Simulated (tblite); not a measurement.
## Geometry relaxation, with input and output: CH$_{6}$F$_{2}$GeSi (part 1 of 2)

The run: geometry relaxation of CH$_{6}$F$_{2}$GeSi, SMILES [CH3][GeH2][SiH](F)F. Method and program: GFN2-xTB geometry optimisation, gas phase (tblite 0.8.0).

It belongs to a series of runs on one base structure; here: H on Si replaced by F.

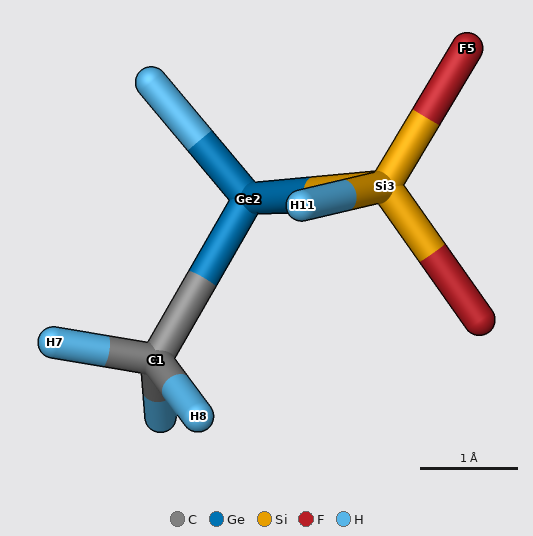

*The starting structure (stick view, seen at a tilt; atoms are numbered from 1 in the order of the input). Sticks mark near contacts.*

Bond lengths as drawn: C–Ge 1.94 Å, C–H 1.12 to 1.13 Å, F–Si 1.66 to 1.70 Å, Ge–H 1.56 to 1.57 Å, Ge–Si 2.33 Å and H–Si 1.47 Å.

### The input
```
{"job": {"kind": "relax", "xc": "GFN2-xTB", "basis": "xTB"}, "charge": 0, "multiplicity": 1}
C     -1.588300     0.040800    -0.550200
Ge    -0.298800    -0.203000     0.882200
Si     1.778800     0.083000    -0.143600
F      1.742400     1.655300    -0.794100
F      3.039100    -0.186000     0.907100
H     -2.379400     0.768900    -0.214200
H     -2.046000    -0.932500    -0.858600
H     -1.085200     0.414800    -1.474700
H     -0.495700     0.828400     2.031800
H     -0.430700    -1.647000     1.488700
H      1.769200    -0.820000    -1.300400
```

The first line tells a small driver script what to run in tblite; the rest is the geometry in Å.

Launch command:
```bash
OMP_NUM_THREADS=1 python <driver script> task.json out
```

### Log
```
step      E/eV     max force
  0    -501.42052    2.117
  1    -501.60482    1.573
  2    -501.75219    1.454
  3    -501.79667    0.870
  4    -501.85674    0.595
  5    -501.86830    0.510
  6    -501.90689    0.419
  7    -501.91566    0.369
  8    -501.92967    0.273
  9    -501.93374    0.173
 10    -501.93639    0.147
 11    -501.93841    0.136
 12    -501.94076    0.124
 13    -501.94257    0.124
 14    -501.94412    0.114
 15    -501.94594    0.135
 16    -501.94898    0.177
 17    -501.95318    0.180
 18    -501.95688    0.134
 19    -501.95895    0.108
 20    -501.96057    0.107
 21    -501.96291    0.145
 22    -501.96650    0.191
 23    -501.97068    0.182
 24    -501.97380    0.132
 25    -501.97542    0.100
 26    -501.97644    0.102
 27    -501.97767    0.097
 28    -501.97900    0.101
 29    -501.98004    0.077
 30    -501.98070    0.072
 31    -501.98118    0.065
 32    -501.98166    0.056
 33    -501.98233    0.065
 34    -501.98310    0.071
 35    -501.98378    0.071
 36    -501.98433    0.064
 37    -501.98480    0.070
 38    -501.98533    0.083
 39    -501.98591    0.075
 40    -501.98636    0.061
 41    -501.98662    0.045
 42    -501.98683    0.046
 43    -501.98716    0.082
 44    -501.98783    0.125
 45    -501.98899    0.146
 46    -501.99041    0.140
 47    -501.99157    0.100
 48    -501.99232    0.074
 49    -501.99280    0.146
 50    -501.99366    0.138
 51    -501.99629    0.101
 52    -501.99847    0.157
 53    -501.99977    0.127
 54    -502.00078    0.102
 55    -502.00210    0.121
 56    -502.00344    0.091
 57    -502.00576    0.107
 58    -502.00781    0.103
 59    -502.00900    0.119
 60    -502.01033    0.125
 61    -502.01155    0.075
 62    -502.01274    0.166
 63    -502.01408    0.158
 64    -502.01546    0.103
 65    -502.01625    0.100
 66    -502.01744    0.109
 67    -502.01892    0.124
 68    -502.02104    0.137
 69    -502.02255    0.086
 70    -502.02096    0.291
 71    -502.02333    0.030
 72    -502.02341    0.021
 73    -502.02348    0.019
 74    -502.02352    0.019
 75    -502.02362    0.027
 76    -502.02368    0.020
 77    -502.02370    0.004
```

### Trajectory as extended XYZ (Å, eV, eV/Å), 43 of the 78 frames kept, from step=0 to step=77
```
11
Properties=species:S:1:pos:R:3:forces:R:3 step=0 energy=-501.42052
C    -1.5883    0.0408   -0.5502   -0.9110   0.0660  -0.7710
Ge   -0.2988   -0.2030    0.8822    0.7700  -0.0990   0.8440
Si    1.7788    0.0830   -0.1436    0.0130   0.8340   0.2540
F     1.7424    1.6553   -0.7941    0.4270  -1.9120   0.8030
F     3.0391   -0.1860    0.9071   -1.0470   0.4690  -1.3090
H    -2.3794    0.7689   -0.2142    0.6440  -0.8500  -0.6630
H    -2.0460   -0.9325   -0.8586    0.0950   0.8740   0.4130
H    -1.0852    0.4148   -1.4747   -0.4370   0.0050   0.8020
H    -0.4957    0.8284    2.0318   -0.1460  -0.5390  -0.3570
H    -0.4307   -1.6470    1.4887   -0.0120   0.7710  -0.1630
H     1.7692   -0.8200   -1.3004    0.6050   0.3810   0.1460
11
Properties=species:S:1:pos:R:3:forces:R:3 step=2 energy=-501.75219
C    -1.6104    0.0412   -0.5679    0.7640  -0.1890   0.6440
Ge   -0.2689   -0.2059    0.9100   -0.0650   0.0740  -0.3350
Si    1.7691    0.1110   -0.1371   -0.8340  -1.1910  -0.0320
F     1.7663    1.5678   -0.7555    0.3970   0.4620  -0.0600
F     2.9939   -0.1613    0.8454    0.2040   0.2660  -0.2070
H    -2.3589    0.7354   -0.2446   -0.4570   0.2150  -0.0750
H    -2.0483   -0.9003   -0.8419   -0.3360  -0.2860   0.0010
H    -1.1036    0.4189   -1.4433    0.0650   0.2490  -0.1430
H    -0.5041    0.8017    2.0165   -0.1680  -0.2310   0.0070
H    -0.4313   -1.6082    1.4821   -0.0160   0.3470   0.0450
H     1.8015   -0.7977   -1.2896    0.4440   0.2830   0.1550
11
Properties=species:S:1:pos:R:3:forces:R:3 step=4 energy=-501.85674
C    -1.5863    0.0329   -0.5430   -0.2210   0.0570  -0.0550
Ge   -0.2654   -0.2030    0.9062   -0.4870   0.0590   0.0210
Si    1.7235    0.0680   -0.1381    0.1590   0.1130  -0.0540
F     1.7992    1.5505   -0.7391    0.2070  -0.0340   0.1410
F     2.9879   -0.1358    0.8087    0.1450   0.1490  -0.0630
H    -2.3720    0.7302   -0.2619   -0.0320  -0.0370   0.0120
H    -2.0655   -0.9003   -0.8332    0.0310  -0.0010   0.0960
H    -1.1073    0.4338   -1.4365    0.0380   0.0150   0.0860
H    -0.5175    0.7775    2.0110   -0.1210  -0.0510   0.1020
H    -0.4327   -1.5735    1.4830   -0.0420  -0.0070   0.1420
H     1.8415   -0.7777   -1.2830    0.3210  -0.2630  -0.4270
11
Properties=species:S:1:pos:R:3:forces:R:3 step=6 energy=-501.90689
C    -1.5978    0.0345   -0.5384   -0.3330   0.0840  -0.2400
Ge   -0.3082   -0.1952    0.9045    0.3150  -0.0310  -0.0010
Si    1.7117    0.0467   -0.1483    0.1960  -0.0630  -0.2350
F     1.8422    1.5398   -0.7147    0.0720  -0.0240   0.0790
F     3.0009   -0.1038    0.7802    0.0140   0.0480  -0.0190
H    -2.3867    0.7254   -0.2699   -0.1710   0.0890   0.0530
H    -2.0726   -0.9013   -0.8182    0.0160  -0.0450  -0.0320
H    -1.1060    0.4434   -1.4218   -0.0200  -0.0590   0.0460
H    -0.5403    0.7592    2.0212   -0.1280   0.1150   0.1810
H    -0.4393   -1.5551    1.5004   -0.0980  -0.1330   0.1340
H     1.9015   -0.7909   -1.3210    0.1370   0.0200   0.0340
11
Properties=species:S:1:pos:R:3:forces:R:3 step=7 energy=-501.91566
C    -1.6055    0.0363   -0.5411   -0.2180   0.0570  -0.1200
Ge   -0.3133   -0.1940    0.9040    0.3670  -0.0340  -0.0170
Si    1.7136    0.0421   -0.1540    0.1600  -0.0880  -0.2010
F     1.8516    1.5382   -0.7089    0.0510  -0.0030   0.0500
F     3.0043   -0.0970    0.7750    0.0000   0.0220  -0.0110
H    -2.3924    0.7261   -0.2702   -0.2060   0.1090   0.0400
H    -2.0736   -0.9026   -0.8158   -0.0200  -0.0630  -0.0690
H    -1.1057    0.4442   -1.4185   -0.0380  -0.0440  -0.0080
H    -0.5468    0.7578    2.0264   -0.1070   0.1010   0.1420
H    -0.4422   -1.5543    1.5062   -0.0980  -0.1090   0.1100
H     1.9154   -0.7942   -1.3291    0.1090   0.0530   0.0850
11
Properties=species:S:1:pos:R:3:forces:R:3 step=9 energy=-501.93374
C    -1.6292    0.0422   -0.5466    0.0610  -0.0110   0.1610
Ge   -0.3092   -0.1926    0.9017    0.1350  -0.0080  -0.0060
Si    1.7254    0.0284   -0.1745    0.0610   0.0060   0.0040
F     1.8758    1.5345   -0.6936    0.0000   0.0340  -0.0290
F     3.0124   -0.0808    0.7625    0.0240  -0.0520   0.0330
H    -2.4167    0.7329   -0.2699   -0.1100   0.0080  -0.0260
H    -2.0784   -0.9087   -0.8149   -0.0560   0.0210  -0.0800
H    -1.1084    0.4450   -1.4134   -0.1330  -0.0110  -0.0520
H    -0.5662    0.7577    2.0430   -0.0010  -0.0150  -0.0520
H    -0.4537   -1.5560    1.5243   -0.0590   0.0140   0.0150
H     1.9536   -0.8000   -1.3447    0.0790   0.0140   0.0310
11
Properties=species:S:1:pos:R:3:forces:R:3 step=11 energy=-501.93841
C    -1.6328    0.0432   -0.5399    0.0030  -0.0070   0.0350
Ge   -0.2969   -0.1933    0.9014   -0.0800  -0.0060   0.0010
Si    1.7332    0.0267   -0.1795    0.0400   0.0610   0.0480
F     1.8805    1.5351   -0.6922    0.0000   0.0270  -0.0340
F     3.0152   -0.0813    0.7624    0.0560  -0.0550   0.0540
H    -2.4287    0.7345   -0.2713    0.0240  -0.0820  -0.0060
H    -2.0826   -0.9078   -0.8198   -0.0110   0.0810   0.0070
H    -1.1185    0.4438   -1.4150   -0.1330  -0.0040   0.0260
H    -0.5703    0.7574    2.0434    0.0410  -0.0360  -0.0870
H    -0.4604   -1.5559    1.5293   -0.0240   0.0480  -0.0120
H     1.9667   -0.7997   -1.3448    0.0840  -0.0270  -0.0330
11
Properties=species:S:1:pos:R:3:forces:R:3 step=13 energy=-501.94257
C    -1.6359    0.0436   -0.5309   -0.0690  -0.0020  -0.1030
Ge   -0.2916   -0.1945    0.9002   -0.0940  -0.0120  -0.0580
Si    1.7434    0.0284   -0.1810    0.0210   0.0130   0.0180
F     1.8856    1.5381   -0.6933    0.0090  -0.0080  -0.0140
F     3.0224   -0.0857    0.7661    0.0210  -0.0340   0.0300
H    -2.4391    0.7301   -0.2724    0.0460  -0.0600   0.0760
H    -2.0878   -0.9017   -0.8237   -0.0070  -0.0020   0.0690
H    -1.1381    0.4429   -1.4147   -0.0380   0.0430   0.0230
H    -0.5713    0.7545    2.0374    0.0500   0.0080  -0.0480
H    -0.4688   -1.5521    1.5333   -0.0010   0.0310  -0.0220
H     1.9866   -0.8010   -1.3470    0.0620   0.0220   0.0300
11
Properties=species:S:1:pos:R:3:forces:R:3 step=15 energy=-501.94594
C    -1.6428    0.0435   -0.5298   -0.0370  -0.0110  -0.0640
Ge   -0.2954   -0.1958    0.8940    0.0390   0.0030  -0.0960
Si    1.7527    0.0297   -0.1808   -0.0160  -0.0390   0.0100
F     1.8916    1.5401   -0.6947    0.0170  -0.0380   0.0090
F     3.0302   -0.0909    0.7708   -0.0350  -0.0100  -0.0020
H    -2.4456    0.7229   -0.2670   -0.0390   0.0280   0.1240
H    -2.0934   -0.8985   -0.8217   -0.0450  -0.1220   0.0370
H    -1.1561    0.4462   -1.4138    0.0350   0.0820  -0.0630
H    -0.5688    0.7526    2.0291    0.0390   0.0490  -0.0170
H    -0.4758   -1.5465    1.5354    0.0020  -0.0070  -0.0240
H     2.0090   -0.8009   -1.3475    0.0390   0.0630   0.0850
11
Properties=species:S:1:pos:R:3:forces:R:3 step=16 energy=-501.94898
C    -1.6506    0.0430   -0.5314   -0.0030  -0.0140  -0.0090
Ge   -0.2983   -0.1969    0.8852    0.1200   0.0220  -0.0840
Si    1.7607    0.0302   -0.1800   -0.0430  -0.0600   0.0150
F     1.8974    1.5406   -0.6959    0.0220  -0.0480   0.0270
F     3.0362   -0.0964    0.7753   -0.0670   0.0100  -0.0110
H    -2.4521    0.7167   -0.2579   -0.0870   0.0730   0.1330
H    -2.0999   -0.8991   -0.8182   -0.0600  -0.1660  -0.0040
H    -1.1718    0.4521   -1.4147    0.0510   0.0860  -0.1110
H    -0.5649    0.7525    2.0206    0.0350   0.0660  -0.0130
H    -0.4821   -1.5414    1.5363    0.0070  -0.0310  -0.0300
H     2.0307   -0.7986   -1.3452    0.0250   0.0630   0.0870
11
Properties=species:S:1:pos:R:3:forces:R:3 step=18 energy=-501.95688
C    -1.6740    0.0409   -0.5376    0.0200  -0.0010   0.0680
Ge   -0.2972   -0.1995    0.8562    0.1260   0.0450   0.0090
Si    1.7818    0.0298   -0.1756   -0.0710  -0.0660   0.0100
F     1.9142    1.5383   -0.6982    0.0340  -0.0350   0.0670
F     3.0486   -0.1132    0.7892   -0.0910   0.0580   0.0200
H    -2.4740    0.7007   -0.2235   -0.0600   0.0560   0.0790
H    -2.1215   -0.9082   -0.8091   -0.0130  -0.0850  -0.0760
H    -1.2178    0.4732   -1.4233   -0.0220   0.0110  -0.0840
H    -0.5492    0.7563    1.9923    0.0370   0.0820  -0.0310
H    -0.4994   -1.5279    1.5350    0.0390  -0.0530  -0.0610
H     2.0940   -0.7877   -1.3315    0.0010  -0.0120  -0.0020
11
Properties=species:S:1:pos:R:3:forces:R:3 step=20 energy=-501.96057
C    -1.6821    0.0397   -0.5386   -0.0080   0.0010   0.0240
Ge   -0.2893   -0.1986    0.8458   -0.0520   0.0130   0.0390
Si    1.7853    0.0270   -0.1727   -0.0090  -0.0270  -0.0290
F     1.9207    1.5344   -0.6957    0.0300  -0.0070   0.0680
F     3.0464   -0.1174    0.7967   -0.0550   0.0580   0.0670
H    -2.4825    0.6963   -0.2054    0.0320  -0.0310   0.0140
H    -2.1295   -0.9151   -0.8092    0.0490   0.0640  -0.0430
H    -1.2369    0.4816   -1.4304   -0.0900  -0.0480   0.0310
H    -0.5391    0.7633    1.9784    0.0430   0.0700  -0.0350
H    -0.5025   -1.5256    1.5290    0.0590  -0.0240  -0.0670
H     2.1150   -0.7830   -1.3240    0.0000  -0.0700  -0.0700
11
Properties=species:S:1:pos:R:3:forces:R:3 step=22 energy=-501.96650
C    -1.6926    0.0384   -0.5357   -0.0410   0.0110  -0.0510
Ge   -0.2826   -0.1951    0.8364   -0.1860  -0.0450  -0.0010
Si    1.7876    0.0182   -0.1727    0.0890   0.0060  -0.0890
F     1.9330    1.5284   -0.6834    0.0180   0.0160   0.0400
F     3.0354   -0.1145    0.8140   -0.0240   0.0290   0.0890
H    -2.4921    0.6896   -0.1788    0.0930  -0.1220  -0.0600
H    -2.1346   -0.9201   -0.8157    0.0620   0.1540   0.0440
H    -1.2699    0.4877   -1.4383   -0.0920  -0.0410   0.1420
H    -0.5212    0.7823    1.9575    0.0330   0.0370  -0.0160
H    -0.4987   -1.5270    1.5130    0.0600   0.0260  -0.0400
H     2.1412   -0.7852   -1.3223   -0.0120  -0.0700  -0.0570
11
Properties=species:S:1:pos:R:3:forces:R:3 step=24 energy=-501.97380
C    -1.7149    0.0370   -0.5324   -0.0200   0.0150  -0.0400
Ge   -0.2843   -0.1926    0.8148   -0.0380  -0.0280  -0.0790
Si    1.8025    0.0047   -0.1776    0.0720   0.0050  -0.0680
F     1.9582    1.5220   -0.6636    0.0120   0.0240  -0.0010
F     3.0228   -0.1119    0.8473   -0.0430  -0.0050   0.0590
H    -2.5093    0.6692   -0.1373    0.0170  -0.0990  -0.0850
H    -2.1451   -0.9211   -0.8204   -0.0080   0.0540   0.0800
H    -1.3347    0.4999   -1.4434    0.0000   0.0480   0.1170
H    -0.4916    0.8112    1.9200    0.0080  -0.0190  -0.0080
H    -0.4953   -1.5239    1.4896    0.0360   0.0320   0.0160
H     2.1972   -0.7918   -1.3229   -0.0350  -0.0270   0.0080
11
Properties=species:S:1:pos:R:3:forces:R:3 step=26 energy=-501.97644
C    -1.7275    0.0365   -0.5325    0.0130  -0.0050   0.0230
Ge   -0.2858   -0.1934    0.7973    0.0880   0.0190  -0.0470
Si    1.8157    0.0007   -0.1812   -0.0050   0.0050  -0.0120
F     1.9715    1.5210   -0.6578    0.0210   0.0180  -0.0070
F     3.0191   -0.1152    0.8647   -0.0600  -0.0030   0.0340
H    -2.5202    0.6533   -0.1213   -0.0750  -0.0030  -0.0260
H    -2.1545   -0.9202   -0.8164   -0.0310  -0.0540   0.0180
H    -1.3677    0.5115   -1.4409    0.0490   0.0790   0.0140
H    -0.4780    0.8194    1.8998    0.0030  -0.0370  -0.0220
H    -0.4965   -1.5175    1.4827    0.0280   0.0090   0.0240
H     2.2293   -0.7936   -1.3205   -0.0310  -0.0270   0.0010
11
Properties=species:S:1:pos:R:3:forces:R:3 step=28 energy=-501.97900
C    -1.7385    0.0356   -0.5318   -0.0030  -0.0130   0.0380
Ge   -0.2796   -0.1928    0.7770    0.0510   0.0210   0.0320
Si    1.8273   -0.0027   -0.1865   -0.0330   0.0310   0.0250
F     1.9857    1.5207   -0.6518    0.0330   0.0070  -0.0190
F     3.0072   -0.1178    0.8859   -0.0520  -0.0070   0.0120
H    -2.5353    0.6366   -0.1086   -0.0840   0.0470   0.0300
H    -2.1646   -0.9227   -0.8109    0.0130  -0.0590  -0.0480
H    -1.3950    0.5292   -1.4357    0.0410   0.0330  -0.0300
H    -0.4631    0.8254    1.8777    0.0080  -0.0410  -0.0280
H    -0.4925   -1.5106    1.4762    0.0340   0.0150   0.0110
H     2.2540   -0.7982   -1.3175   -0.0080  -0.0340  -0.0240
11
Properties=species:S:1:pos:R:3:forces:R:3 step=29 energy=-501.98004
C    -1.7406    0.0352   -0.5308   -0.0210  -0.0080   0.0250
Ge   -0.2756   -0.1918    0.7721   -0.0070   0.0040   0.0460
Si    1.8286   -0.0035   -0.1891   -0.0280   0.0370   0.0190
F     1.9903    1.5210   -0.6493    0.0380   0.0040  -0.0310
F     2.9980   -0.1168    0.8942   -0.0330  -0.0150   0.0060
H    -2.5408    0.6323   -0.1065   -0.0570   0.0370   0.0370
H    -2.1656   -0.9246   -0.8103    0.0390  -0.0260  -0.0590
H    -1.3989    0.5356   -1.4327    0.0230   0.0000  -0.0200
H    -0.4580    0.8270    1.8711    0.0090  -0.0340  -0.0160
H    -0.4868   -1.5093    1.4734    0.0340   0.0220   0.0090
H     2.2548   -0.8025   -1.3181    0.0030  -0.0230  -0.0170
11
Properties=species:S:1:pos:R:3:forces:R:3 step=31 energy=-501.98118
C    -1.7393    0.0352   -0.5289   -0.0300   0.0140  -0.0070
Ge   -0.2736   -0.1905    0.7752   -0.0530  -0.0150   0.0070
Si    1.8245   -0.0017   -0.1917   -0.0130   0.0170  -0.0100
F     1.9923    1.5227   -0.6496    0.0390  -0.0030  -0.0420
F     2.9871   -0.1142    0.8983   -0.0100  -0.0250  -0.0030
H    -2.5438    0.6343   -0.1102   -0.0030  -0.0150   0.0140
H    -2.1600   -0.9265   -0.8137    0.0450   0.0250  -0.0400
H    -1.3892    0.5371   -1.4292   -0.0110  -0.0250   0.0210
H    -0.4572    0.8252    1.8722    0.0050  -0.0080   0.0190
H    -0.4770   -1.5100    1.4732    0.0250   0.0170   0.0160
H     2.2417   -0.8089   -1.3215    0.0050   0.0160   0.0250
11
Properties=species:S:1:pos:R:3:forces:R:3 step=33 energy=-501.98233
C    -1.7426    0.0363   -0.5271    0.0000   0.0170  -0.0180
Ge   -0.2762   -0.1905    0.7764   -0.0160   0.0100  -0.0440
Si    1.8215    0.0017   -0.1942   -0.0080  -0.0140  -0.0140
F     2.0000    1.5241   -0.6547    0.0320  -0.0110  -0.0370
F     2.9785   -0.1159    0.9019   -0.0140  -0.0210  -0.0180
H    -2.5503    0.6339   -0.1097    0.0230  -0.0530  -0.0150
H    -2.1531   -0.9271   -0.8204    0.0100   0.0290  -0.0180
H    -1.3856    0.5382   -1.4251   -0.0300  -0.0030   0.0360
H    -0.4558    0.8218    1.8728   -0.0050   0.0250   0.0500
H    -0.4684   -1.5076    1.4758    0.0090  -0.0210   0.0270
H     2.2376   -0.8123   -1.3217   -0.0020   0.0410   0.0510
11
Properties=species:S:1:pos:R:3:forces:R:3 step=35 energy=-501.98378
C    -1.7551    0.0375   -0.5251    0.0360  -0.0140  -0.0070
Ge   -0.2788   -0.1897    0.7647    0.0280   0.0440  -0.0130
Si    1.8234    0.0041   -0.1978   -0.0050  -0.0130   0.0020
F     2.0220    1.5230   -0.6621    0.0180  -0.0150  -0.0220
F     2.9643   -0.1237    0.9143   -0.0140  -0.0090  -0.0160
H    -2.5669    0.6207   -0.0971    0.0130  -0.0490  -0.0190
H    -2.1506   -0.9274   -0.8294   -0.0300  -0.0050  -0.0120
H    -1.4050    0.5486   -1.4187   -0.0240   0.0480   0.0000
H    -0.4454    0.8223    1.8626   -0.0160   0.0440   0.0540
H    -0.4587   -1.4999    1.4774   -0.0030  -0.0470   0.0160
H     2.2562   -0.8127   -1.3147   -0.0040   0.0170   0.0170
11
Properties=species:S:1:pos:R:3:forces:R:3 step=37 energy=-501.98480
C    -1.7641    0.0369   -0.5242    0.0250  -0.0270  -0.0120
Ge   -0.2779   -0.1864    0.7531    0.0080   0.0220   0.0660
Si    1.8264    0.0037   -0.2006    0.0030   0.0110   0.0080
F     2.0415    1.5197   -0.6666    0.0070  -0.0040  -0.0160
F     2.9514   -0.1300    0.9259    0.0070  -0.0060   0.0070
H    -2.5795    0.6047   -0.0850   -0.0030  -0.0260   0.0020
H    -2.1528   -0.9280   -0.8362   -0.0190  -0.0230  -0.0140
H    -1.4284    0.5617   -1.4145   -0.0070   0.0580  -0.0190
H    -0.4353    0.8284    1.8535   -0.0200   0.0260   0.0240
H    -0.4517   -1.4960    1.4763   -0.0010  -0.0060  -0.0150
H     2.2759   -0.8119   -1.3078    0.0010  -0.0250  -0.0310
```

Cost: the GFN2-xTB geometry optimisation behind this (11 atoms in its input) took 0.41 s of wall time on one thread of Arm Neoverse V1, with a peak memory of 0.18 GiB. The host was shared with other jobs, which can slow a run.
